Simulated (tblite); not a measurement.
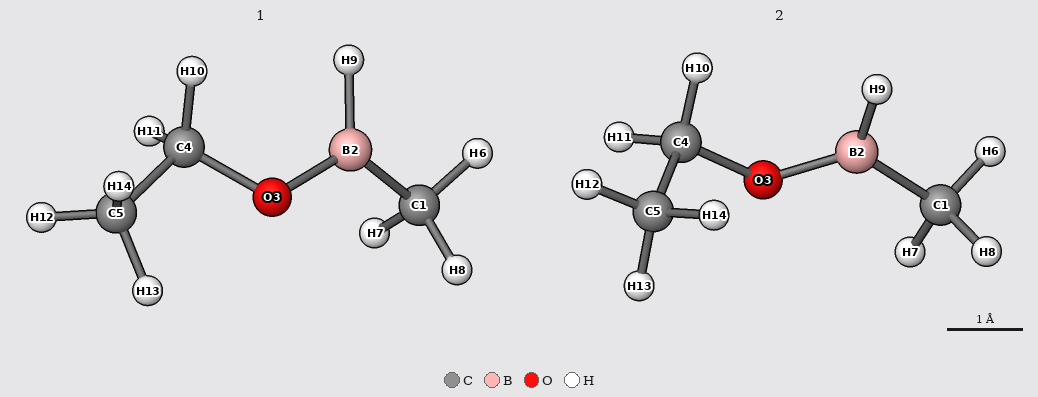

Two geometries of C₃H₉BO, drawn at one scale. One is the start of a relaxation, the other its converged end. The picture is a ball-and-stick view, seen at a tilt.

Method: GFN2-xTB geometry optimisation, gas phase in tblite. 

Question: Which geometry has the lower energy?

Answer: Structure 2 is the relaxed one. Over 111 geometry steps the energy falls by 0.819 eV. The atom that moves furthest after the best rigid fit is H14 (1.15 Å). Largest moves by element: H 1.15 Å, O 1.07 Å, C 0.45 Å, B 0.17 Å. Some distances before and after: B2–O3 1.447 → 1.330 Å, C5–H13 1.133 → 1.087 Å, O3–C4 1.369 → 1.409 Å, C4–H10 1.138 → 1.098 Å. Bond angles that change, for instance: B2–O3–C4 116.1° → 124.6°, O3–C4–H11 114.9° → 107.0°, C1–B2–O3 124.3° → 117.7°. Groups turn about O3–C4 by about 85°, C1–B2 by about 65°, B2–O3 by about 40°. The run took 0.33 s on 1 thread of Arm Neoverse V2, with other jobs on the host.
